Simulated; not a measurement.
# KMgCO3F (built on the sites of a database entry of KCdCO3F): a soft mode frozen in

Aim: this structure of KMgCO3F (built on the sites of a database entry of KCdCO3F) is to be tested for unstable modes, and one is followed downhill.

Method: DFT PBEsol, scalar-relativistic, plane waves, norm-conserving pseudopotentials.

The structure was built from a prototype and need not be the compound's stable phase.

## (1) The structure

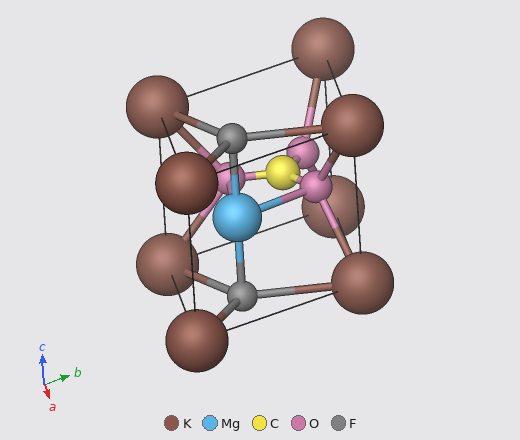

Start, viewed slightly off an axis; potassium brown, magnesium blue, carbon yellow, oxygen pink, fluorine grey. Some periodic images of atoms are drawn too.

## (2) The dispersion

The cell comes from relaxations at this level that are not shown. The mesh has a single point along some directions, so zone-edge points there are not solved. Linear response on a 1×1×2 q mesh gives force constants as far as a supercell of that size would, and the tensors from the zone-centre run are typed in so that the long-range dipole term is interpolated apart.

The input, input.yaml:

```yaml
crystal:
  lattice:
    - [4.9848381654, 2.8145e-06, 0.0]
    - [-2.4924215201, 4.3169950777, 0.0]
    - [0.0, 0.0, 4.0263984133]
  atoms:
    - { symbol: K, position: [0.0, 0.0, 0.0] }
    - { symbol: Mg, position: [0.6666666667, 0.3333333333, 0.5] }
    - { symbol: C, position: [0.3333333333, 0.6666666667, 0.5] }
    - { symbol: O, position: [0.1848804023, 0.3697608046, 0.5] }
    - { symbol: O, position: [0.1848804023, 0.8151195977, 0.5] }
    - { symbol: O, position: [0.6302391954, 0.8151195977, 0.5] }
    - { symbol: F, position: [0.6666666667, 0.3333333333, 0.0] }
kpoints:
  mp_grid: { grid: [6, 6, 8] }
hamiltonian:
  xc: pbesol
  pseudopotentials: { kind: nc }
scf:
  occupations: { method: fixed }
output:
  eigenvalues: true
phonons:
  method: dfpt
  qmesh: [1, 1, 2]
  temperatures: { t_max: 1000, t_step: 50 }
  qpath:
    path:
      - [[0.0, 0.0, 0.0], [0.5, 0.0, 0.0], [0.33333333, 0.33333333, 0.0], [0.0, 0.0, 0.0], [0.0, 0.0, 0.5], [0.5, 0.0, 0.5], [0.33333333, 0.33333333, 0.5], [0.0, 0.0, 0.5]]
      - [[0.5, 0.0, 0.5], [0.5, 0.0, 0.0]]
      - [[0.33333333, 0.33333333, 0.5], [0.33333333, 0.33333333, 0.0]]
    npoints: 10
  non_analytic_term:
    high_frequency_dielectric_tensor: [[2.6303, 0.0, 0.0], [0.0, 2.6303, 0.0], [0.0, 0.0, 2.1857]]
    born_effective_charges:
      - { species: K, tensor: [[1.1319, 0.0, 0.0], [0.0, 1.1319, 0.0], [0.0, 0.0, 1.3659]] }
      - { species: Mg, tensor: [[2.3457, 0.0, 0.0], [0.0, 2.3457, 0.0], [0.0, 0.0, 2.0195]] }
      - { species: C, tensor: [[2.8826, 0.0, 0.0], [0.0, 2.8826, 0.0], [0.0, 0.0, 0.2082]] }
      - { species: O, tensor: [[-1.3031, 0.0, 0.0], [0.0, -2.2758, 0.0], [0.0, 0.0, -0.7358]] }
      - { species: O, tensor: [[-2.0326, 0.4212, 0.0], [0.4212, -1.5463, 0.0], [0.0, 0.0, -0.7358]] }
      - { species: O, tensor: [[-2.0326, -0.4212, 0.0], [-0.4212, -1.5463, 0.0], [0.0, 0.0, -0.7358]] }
      - { species: F, tensor: [[-0.9918, 0.0, 0.0], [0.0, -0.9918, 0.0], [0.0, 0.0, -1.3863]] }
    source: "zone-centre run at this cell"
```

The run is started by

```bash
dft run input.yaml --threads 8 --pin off --max-ram 14336MiB --backend cpu --events-out ev --progress --plain --runs-dir out
```

Numbers of over 12 decimals in the logs are rounded to 6 here.

Output:

```text
Warning: phonons: the dynamical matrix that this run interpolates holds no multipole term above the dipole-dipole one, and a site of this crystal is no centre of inversion, so its interpolated transverse optical and acoustic branches and sound speeds can stay off near Gamma, and the density of states and the thermodynamics with them. What a run solves at a wave vector of phonons.qpoints, Gamma apart, where the deck admits one, is free of this, and under fd what a larger phonons.supercell samples
Engine: dft, aarch64-unknown-linux-gnu
Pseudopotentials: kind: nc
Pseudopotential: K, nc, valence charge 9, recommended cutoff 1006.821291 eV (normal), K.nc.paw (PseudoDojo's, or run here from an input of PseudoDojo's: the run reads no file of this project's for it)
Pseudopotential: Mg, nc, valence charge 10, recommended cutoff 1142.878222 eV (normal), Mg.nc.paw (PseudoDojo's, or run here from an input of PseudoDojo's: the run reads no file of this project's for it)
Pseudopotential: C, nc, valence charge 4, recommended cutoff 1115.666836 eV (normal), C.nc.paw (PseudoDojo's, or run here from an input of PseudoDojo's: the run reads no file of this project's for it)
Pseudopotential: O, nc, valence charge 6, recommended cutoff 1142.878222 eV (normal), O.nc.paw (PseudoDojo's, or run here from an input of PseudoDojo's: the run reads no file of this project's for it)
Pseudopotential: F, nc, valence charge 7, recommended cutoff 1142.878222 eV (normal), F.nc.paw (PseudoDojo's, or run here from an input of PseudoDojo's: the run reads no file of this project's for it)
Functional definition: PBEsol
  exchange = pbesol_x
  correlation = pbesol_c
Crystal: 7 atoms, lattice volume = 86.646 Å³
Basis set: ecut = 1142.878222 eV, 7601 PW (Γ), exchange–correlation on 120×120×90 points (8 copies of the dense FFT grid, shifted against one another)
Bands: 31, of which v1, the nominal top of the filled ones, is band 24 counted from 1 (23 counted from 0)
Symmetry: 12 space group operations
k-points: 35 of 288 (time reversal used)
Non-local potential: K, projectors of the file, l = 0: 2, l = 1: 2, l = 2: 2
Non-local potential: Mg, projectors of the file, l = 0: 2, l = 1: 2
Non-local potential: C, projectors of the file, l = 0: 2, l = 1: 2
Non-local potential: O, projectors of the file, l = 0: 2, l = 1: 2, l = 2: 1
Non-local potential: F, projectors of the file, l = 0: 2, l = 1: 2, l = 2: 1
Initial density: superposition of atomic densities (chi_scale 0.1, normalization cell, long waves kept (reshape's long-wave potential 0.00 eV rms))
Initial wavefunctions: pseudopotential atomic-orbital guess
Functional: x = pbesol(κ = 0.804, μ = 0.123457), c = pbesol(β = 0.046)
SCF iter   1: F=—  HF=-4618.918366 eV  |F-HF|=—  |Δ(HF+E_count)|=         —  Δρ=1.39e-1  dr2=1.48e1  ethr=3.10e-3  ⟨swp⟩=7.3  Hψ=5481  notcnv=0  defer=166
preconditioner: auto → Resta (q_TF=auto, 2.473 Å⁻¹)  ε∞=3.3  [insulator: Δε(μ)=3.438 eV  Ē_g=16.282 eV  n_scr=20 (ndim 8)  ℏωp=24.6 eV  f_vac=0.020  ε∞_Penn≈3.3]
SCF iter   2: F=—  HF=-4614.719895 eV  |F-HF|=—  |Δ(HF+E_count)|=    4.20e0  Δρ=5.41e-2  dr2=1.96e0  ethr=3.10e-3  ⟨swp⟩=4.9  Hψ=2972  notcnv=0  defer=166
SCF iter   3: F=—  HF=-4614.103165 eV  |F-HF|=—  |Δ(HF+E_count)|=   6.17e-1  Δρ=2.25e-2  dr2=5.27e-1  ethr=3.10e-3  ⟨swp⟩=3.0  Hψ=2185  notcnv=0  defer=168
SCF iter   4: F=—  HF=-4613.908207 eV  |F-HF|=—  |Δ(HF+E_count)|=   1.95e-1  Δρ=5.94e-3  dr2=3.94e-2  ethr=1.10e-3  ⟨swp⟩=3.5  Hψ=1914  notcnv=0  defer=171
SCF iter   5: F=—  HF=-4613.911526 eV  |F-HF|=—  |Δ(HF+E_count)|=   3.32e-3  Δρ=3.89e-3  dr2=9.10e-3  ethr=8.20e-5  ⟨swp⟩=2.9  Hψ=1997  notcnv=0  defer=173
SCF iter   6: F=—  HF=-4613.911513 eV  |F-HF|=—  |Δ(HF+E_count)|=   1.36e-5  Δρ=1.04e-3  dr2=7.12e-4  ethr=1.90e-5  ⟨swp⟩=3.0  Hψ=1774  notcnv=0  defer=175
SCF iter   7: F=—  HF=-4613.912235 eV  |F-HF|=—  |Δ(HF+E_count)|=   7.22e-4  Δρ=2.54e-4  dr2=5.10e-5  ethr=1.48e-6  ⟨swp⟩=2.7  Hψ=1768  notcnv=0  defer=175
SCF iter   8: F=—  HF=-4613.912321 eV  |F-HF|=—  |Δ(HF+E_count)|=   8.60e-5  Δρ=7.28e-5  dr2=5.52e-6  ethr=1.06e-7  ⟨swp⟩=2.1  Hψ=1569  notcnv=0  defer=175
SCF iter   9: F=—  HF=-4613.912344 eV  |F-HF|=—  |Δ(HF+E_count)|=   2.38e-5  Δρ=1.61e-5  dr2=2.56e-7  ethr=1.15e-8  ⟨swp⟩=2.1  Hψ=1676  notcnv=0  defer=175
SCF iter  10: F=—  HF=-4613.912509 eV  |F-HF|=—  |Δ(HF+E_count)|=   1.64e-4  Δρ=3.31e-6  dr2=8.15e-9  ethr=5.34e-10  ⟨swp⟩=2.3  Hψ=1750  notcnv=0  defer=166
SCF iter  11: F=—  HF=-4613.912509 eV  |F-HF|=—  |Δ(HF+E_count)|=   1.23e-9  Δρ=7.25e-7  dr2=3.30e-10  ethr=1.70e-11  ⟨swp⟩=2.7  Hψ=2095  notcnv=0  defer=166
SCF iter  12: F=—  HF=-4613.912509 eV  |F-HF|=—  |Δ(HF+E_count)|=  2.04e-10  Δρ=2.11e-7  dr2=2.32e-11  ethr=1.00e-12  ⟨swp⟩=2.2  Hψ=1666  notcnv=0  defer=166
SCF iter  13: F=-4613.912509 eV  HF=-4613.912509 eV  |F-HF|=1.82e-12  |Δ(HF+E_count)|=  9.09e-12  Δρ=7.70e-8  dr2=2.66e-12  ethr=1.00e-12  ⟨swp⟩=20.5  Hψ=10268  notcnv=0
SCF 1 converged in 13 iterations: F = -4613.912509 eV  dr2 = 2.66e-12
NSCF: frozen V_eff on 35 k-points
NSCF: frozen V_eff on 100 k-points
DFPT response loops at q = (0, 0, 0) (fractional): preconditioner auto → none (the input reference at scf.mixing.eps_inf says where Resta's filter doesn't serve); β = 0.50; Broyden in place of MSR1
NSCF: frozen V_eff on 200 k-points
DFPT response loops at q = (0, 0, -0.5) (fractional): preconditioner auto → Resta (q_TF=auto, 2.473 Å⁻¹)  ε∞=4.0 (no band partly filled); β = 1.00, the filter's whole step (`scf.mixing.beta` (0.50) is not read by the response loops at its default; to damp them type it under 1.00, their step now; it binds the ground state too); Broyden in place of MSR1
SCF converged after 13 iterations
Free energy (F): -4613.912509 eV
Harris-Foulkes:  -4613.912509 eV  (|F-HF|=1.82e-12)
Internal energy: -4613.912509 eV  (E = F + TS)
E sigma→0 (E₀):  -4613.912509 eV
Fermi energy:    4.597735 eV
--- Per-component energies (eV) ---
  E_band       = -548.896387
  E_kinetic    = 2663.404704
  E_local      = -4326.601338  (includes V_loc(G=0)·N_el)
  E_nonlocal   = -669.937167
  E_hartree    = 1418.425166
  E_xc         = -930.513355
  E_vxc        = -1052.612930  (∫ρ·V_xc dr)
  E_ewald      = -2768.690519
  E_smearing   = -0.000000  (= −TS)
  E_closure    = -0.000000  (closes the sum)
  Σ components = -4613.912509   (vs F -4613.912509, Δ=0.00e0)
--- Band table (eV; the first three rows and the last of 35) ---
  k-point 0: bands = [... 20 lower, 2.7688, 2.9496, 2.9496, 4.5860, 8.2652, 10.6482, 11.9274, 13.9435, ... 3 higher]
  k-point 1: bands = [... 20 lower, 2.7402, 2.9743, 2.9743, 4.5877, 8.5089, 10.5408, 12.0925, 13.9345, ... 3 higher]
  k-point 2: bands = [... 20 lower, 2.6714, 3.0288, 3.0288, 4.5919, 9.1613, 10.3091, 12.3569, 13.9229, ... 3 higher]
  k-point 34: bands = [... 20 lower, 2.4441, 2.8070, 3.0706, 3.6399, 10.6324, 12.3589, 12.8122, 13.1206, ... 3 higher]
--- Phonons (Γ-DFPT): 11 representative perturbations + reference (Σ response iterations 33) ---
  ASR residual: 1.116e-2 → 0.000e0 eV/Å²; symmetrization residual: 4.199e-6 eV/Å²
  ASR residual per site (eV/Å²): 2.16e-5 1.12e-2 2.97e-5 4.28e-5 4.05e-5 4.05e-5 3.35e-4
  Γ frequencies (cm⁻¹): -268.00 -124.02 -124.02 0.00 0.00 0.00 168.45 168.45 214.10 214.10 218.22 219.35 219.35 283.64 409.84 692.61 692.61 828.33 1115.15 1499.68 1499.68
--- Phonons (arbitrary-q DFPT): 2 irreducible q on the 1×1×2 mesh ---
  q = [0.0000, 0.0000, 0.0000] (star 1, of the zone-centre solve; hermiticity 1.14e-7, symmetrization 1.20e-8): -268.00 -124.02 -124.02 -0.00 -0.00 0.00 168.45 168.45 214.10 214.10 218.22 219.35 219.35 283.64 409.84 692.61 692.61 828.33 1115.15 1499.68 1499.68
  q = [0.0000, 0.0000, -0.5000] (star 1, 11 solved perturbations in 805 linear systems a pass and spin channel, the states on 100 of 288 k-point pairs; hermiticity 6.95e-8, symmetrization 6.84e-9, the responses' own estimated error 5.1e-5 eV/Å²): -268.17 -123.91 -123.91 102.46 102.46 136.44 136.44 186.83 186.83 220.48 240.85 247.43 247.43 386.42 406.64 691.34 691.34 839.75 1115.09 1494.29 1494.29
  sum rule: each row above includes the acoustic sum rule's correction from the zone centre's row sums; it moved no ω² by more than (11.17 cm⁻¹)²
  mesh force constants: q→R imaginary residual 0.00e0; ASR residual 1.116e-2 → 0.000e0 eV/Å²; symmetrization residual 6.395e-14 eV/Å²
  interpolated dispersion: 94 rows × 21 modes
  density of states and harmonic sums: on the 14×14×16 q-mesh, interpolated from the force constants of a 1×1×2 supercell (with the dipole–dipole term of supplied tensors)
  largest difference from the sums on the solved wave vectors: F 4.22e-1 eV, S 6.34e-4 and C_V 2.08e-4 eV/K
  zero-point energy: 0.557453 eV/cell   skipped modes (ω ≤ 0): 458, of them read as no rigid motion or as one in doubt: 455 (2.069e0 modes/cell left out, lowest -268.17 cm⁻¹)   left out of the sums: 9.86e-2 of the cell's modes: C_V's classical limit lies that fraction below 3 k_B per atom; for a crystal, a wire or a layer, F and S can be off by more, and a phonons.interpolated_qmesh denser along its periods is the remedy for the sampling
```

Wall time 3.3 min (8 threads of Arm Neoverse V2, shared host); peak memory 2.9 GiB; 26 min of CPU time.

This step gave:

```
gap on the k-mesh                                             : 3.667 eV
volume per atom                                               : 12.38 Å³
sum-rule residual before enforcement                          : 0.01116 eV/Å²
point group                                                   : -6m2
highest optical mode at the zone centre (no LO-TO term)       : 1500 cm⁻¹
lowest optical zone-centre mode                               : -268 cm⁻¹
lowest mode on the q mesh (acoustic modes at Γ apart)         : -268.2 cm⁻¹
highest frequency at a solved wavevector (no LO-TO term at Γ) : 1500 cm⁻¹
```

Frequencies (cm⁻¹) solved at each irreducible wavevector; negative means imaginary. Frequencies by wavevector, by row:

```csv
q in reciprocal lattice units,star,mode 1,mode 2,mode 3,mode 4,mode 19,mode 20,mode 21
0 0 0,1,-268,-124,-124,0,1115,1500,1500
0 0 -0.5,1,-268.2,-123.9,-123.9,102.5,1115,1494,1494
```

Symmetry leaves 2 wavevectors to solve. The lowest mode among them, the acoustic zeros apart, lies at q = (0, 0, -0.5) and is imaginary, 268.2i cm⁻¹, so the energy falls along it.

## (3) The mode frozen in, largest atomic shift 0 Å

The mode followed lies at q = (0, 0, -0.5) with frequency 268.2i cm⁻¹, the softest among the wavevectors solved. At small amplitude the distorted cell has space group no. 188 by a symmetry search on the positions. The undistorted cell that holds it gives the zero of energy on the same k mesh.

System of this step: KMgCO3F (built on the sites of a database entry of KCdCO3F). It takes space group P-6m2 (No. 187, hexagonal). Conventional cell: a = 4.985 Å, b = 4.985 Å, c = 4.026 Å, α = 90.00°, β = 90.00°, γ = 120.00°. K has 6 O at 2.57 Å and 3 F at 2.88 Å nearest. Nearest to Mg lie 2 F at 2.01 Å and 6 O at 2.50 Å. C has 3 O at 1.28 Å nearest. Nearest to O lie 1 C at 1.28 Å and 2 Mg at 2.50 Å and 2 K at 2.57 Å. F has 2 Mg at 2.01 Å and 3 K at 2.88 Å nearest. Farther neighbours and most contacts between anions are not listed.

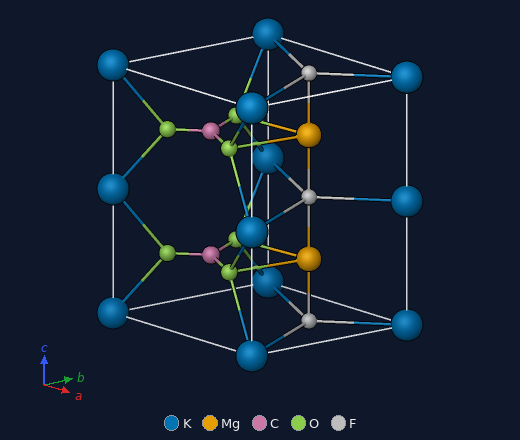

The cell of this step (potassium blue, magnesium orange, carbon pink, oxygen green, fluorine light grey). Some periodic images of atoms are drawn too.

The input, input.yaml:

```yaml
crystal:
  lattice:
    - [-2.4924166452, -4.3169978922, 0.0]
    - [-4.9848381654, -2.8145e-06, 0.0]
    - [0.0, 0.0, -8.0527968267]
  atoms:
    - { symbol: K, position: [0.0, 0.0, 0.0] }
    - { symbol: K, position: [0.0, 0.0, 0.5] }
    - { symbol: Mg, position: [0.6666666667, 0.6666666667, 0.25] }
    - { symbol: Mg, position: [0.6666666667, 0.6666666667, 0.75] }
    - { symbol: C, position: [0.3333333333, 0.3333333333, 0.25] }
    - { symbol: C, position: [0.3333333333, 0.3333333333, 0.75] }
    - { symbol: O, position: [0.6302391954, 0.1848804023, 0.25] }
    - { symbol: O, position: [0.6302391954, 0.1848804023, 0.75] }
    - { symbol: O, position: [0.1848804023, 0.6302391954, 0.25] }
    - { symbol: O, position: [0.1848804023, 0.6302391954, 0.75] }
    - { symbol: O, position: [0.1848804023, 0.1848804023, 0.25] }
    - { symbol: O, position: [0.1848804023, 0.1848804023, 0.75] }
    - { symbol: F, position: [0.6666666667, 0.6666666667, 0.0] }
    - { symbol: F, position: [0.6666666667, 0.6666666667, 0.5] }
kpoints:
  mp_grid: { grid: [6, 6, 4] }
hamiltonian:
  xc: pbesol
  pseudopotentials: { kind: nc }
scf:
  occupations: { method: gaussian, width: 0.02 }
output:
  forces: true
  stress: true
  eigenvalues: true
```

Output:

```text
[...]
Crystal: 14 atoms, lattice volume = 173.292 Å³
Basis set: ecut = 1142.878222 eV, 15267 PW (Γ), exchange–correlation on 120×120×180 points (8 copies of the dense FFT grid, shifted against one another)
Bands: 62, of which v1, the nominal top of the filled ones, is band 48 counted from 1 (47 counted from 0)
Symmetry: 24 space group operations
[...]
k-point 0: bands = [... 44 lower, 3.0965, 3.0965, 4.5859, 4.5977, 8.2652, 9.9112, 10.6482, 10.8343, ... 3 higher]
  k-point 1: bands = [... 44 lower, 3.0776, 3.0776, 4.5877, 4.5960, 8.5088, 9.8840, 10.2654, 10.5408, ... 3 higher]
  k-point 2: bands = [... 44 lower, 3.0287, 3.0287, 4.5918, 4.5918, 9.1613, 9.1613, 10.3091, 10.3091, ... 3 higher]
  k-point 20: bands = [... 44 lower, 3.0137, 3.0137, 3.6740, 3.6740, 10.4271, 10.4271, 11.4993, 11.4993, ... 3 higher]
[key lines of the parts left out:]
SCF converged after 10 iterations
Free energy (F): -9227.825017 eV
Fermi energy:    6.431425 eV
P = ⅓ Tr σ = 0.0038 GPa (0.038 kbar)
```

Wall time 11 s (8 threads); peak memory 2.1 GiB; 83 s of CPU time.

Numbers from this step:

| Quantity | Value |
| --- | --- |
| pressure | 0.003757 GPa |
| energy from the undistorted cell | 0 meV/atom |

At this level the gap is 3.67 eV on the k-mesh of the self-consistent run, which can miss the band edges.

## (4) The mode frozen in, largest atomic shift 0.32 Å

The atoms are moved along the unstable eigenvector, the largest shift by 0.32 Å, with the cell fixed.

Changes to input.yaml since step 3:

```diff
@@ -12,8 +12,8 @@
     - { symbol: C, position: [0.3333333333, 0.3333333333, 0.75] }
-    - { symbol: O, position: [0.6302391954, 0.1848804023, 0.25] }
-    - { symbol: O, position: [0.6302391954, 0.1848804023, 0.75] }
-    - { symbol: O, position: [0.1848804023, 0.6302391954, 0.25] }
-    - { symbol: O, position: [0.1848804023, 0.6302391954, 0.75] }
-    - { symbol: O, position: [0.1848804023, 0.1848804023, 0.25] }
-    - { symbol: O, position: [0.1848804023, 0.1848804023, 0.75] }
+    - { symbol: O, position: [0.6302391954, 0.2490750641, 0.25] }
+    - { symbol: O, position: [0.6302391954, 0.1206857405, 0.75] }
+    - { symbol: O, position: [0.1206857405, 0.6302391954, 0.25] }
+    - { symbol: O, position: [0.2490750641, 0.6302391954, 0.75] }
+    - { symbol: O, position: [0.2490750641, 0.1206857405, 0.25] }
+    - { symbol: O, position: [0.1206857405, 0.2490750641, 0.75] }
     - { symbol: F, position: [0.6666666667, 0.6666666667, 0.0] }
```

Output:

```text
[...]
Crystal: 14 atoms, lattice volume = 173.292 Å³
Basis set: ecut = 1142.878222 eV, 15267 PW (Γ), exchange–correlation on 120×120×180 points (8 copies of the dense FFT grid, shifted against one another)
Bands: 62, of which v1, the nominal top of the filled ones, is band 48 counted from 1 (47 counted from 0)
Symmetry: 12 space group operations
[...]
k-point 0: bands = [... 44 lower, 2.9394, 2.9394, 3.5900, 3.8617, 8.7893, 9.2943, 9.9119, 11.7634, ... 3 higher]
  k-point 1: bands = [... 44 lower, 2.9388, 2.9388, 3.6342, 3.8256, 9.0360, 9.3671, 9.8266, 10.7506, ... 3 higher]
  k-point 2: bands = [... 44 lower, 2.9153, 2.9153, 3.7339, 3.7339, 9.4933, 9.4933, 9.8531, 9.8531, ... 3 higher]
  k-point 20: bands = [... 44 lower, 2.8854, 2.8854, 3.6048, 3.6048, 9.6754, 9.6754, 11.8255, 11.8255, ... 3 higher]
[key lines of the parts left out:]
SCF converged after 10 iterations
Free energy (F): -9228.492601 eV
Fermi energy:    6.325505 eV
P = ⅓ Tr σ = -4.1064 GPa (-41.064 kbar)
```

The job ended after 11 s (8 threads; peak memory 2.2 GiB).

This step gave:

```yaml
pressure: -4.106 GPa
gap_on_the_k_mesh: 4.928 eV
energy_from_the_undistorted_cell: -47.69 meV/atom
```

The energy, extrapolated to zero smearing, is -47.69 meV/atom against the undistorted cell.

The run ends at a pressure of -4.11 GPa, with forces up to 2.2 eV/Å.

## (5) Energy along the mode, all amplitudes (two of the runs are shown above)

An imaginary frequency means negative curvature, so the energy should fall and then rise again as anharmonic terms take over.

This step gave:

```
depth at the lowest point sampled  : 47.69 meV/atom
largest atomic shift at that point : 0.32 Å
```

Table of energy from the parent by largest atomic shift:

```csv
largest atomic shift (Å),energy from the parent (meV/atom)
0.000,0
0.040,-1.44
0.080,-5.60
0.140,-15.9
0.220,-33.0
0.320,-47.7
0.450,-25.7
0.600,114
```

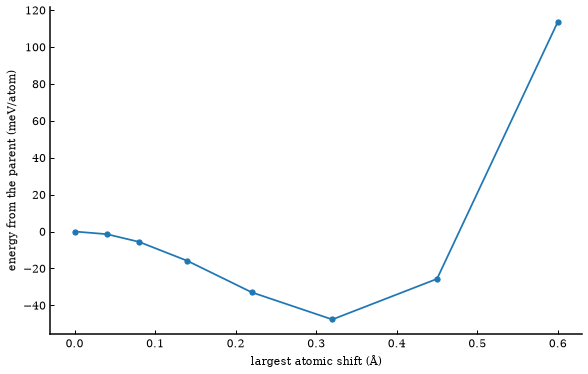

Energy from the parent against largest atomic shift.

Displacement at unit largest shift by atom:

```csv
atom,x (Å),y (Å),z (Å),size
K1,0.00,0.00,0.00,0.00
K2,0.00,0.00,0.00,0.00
Mg3,0.00,0.00,0.00,0.00
Mg4,0.00,0.00,0.00,0.00
C5,0.00,0.00,0.00,0.00
C6,0.00,0.00,0.00,0.00
O7,-1.00,0.00,0.00,1.00
O8,1.00,0.00,0.00,1.00
O9,0.50,0.87,0.00,1.00
O10,-0.50,-0.87,0.00,1.00
O11,0.50,-0.87,0.00,1.00
O12,-0.50,0.87,0.00,1.00
F13,0.00,0.00,0.00,0.00
F14,0.00,0.00,0.00,0.00
```

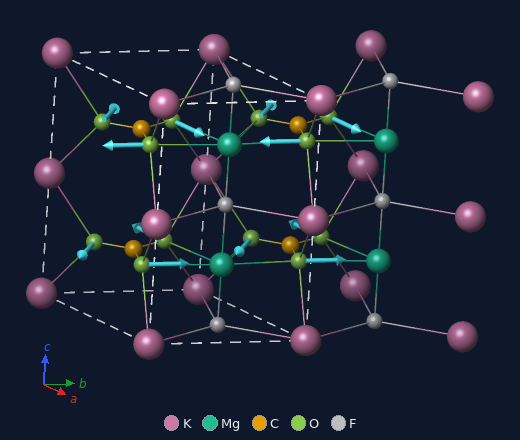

Displacement at unit largest shift as arrows, the longest 1 Å. 1×2×1 cells are drawn. Some periodic images of atoms are drawn too.

The lowest of the steps tried is at 0.32 Å, 47.7 meV/atom below the parent; the bottom of the well need not coincide with a step.

(Part 1 of 2 ends here.)

[Logs are printed without paths, hosts, clocks, repeated set-up lines and the standing remarks that a program may print on its own settings, such as how far it seeks lower states.]

[Hosts, paths, dates, database ids (printed as entryN), source tags and the programs' standing remarks are cut or masked in the printed files.]
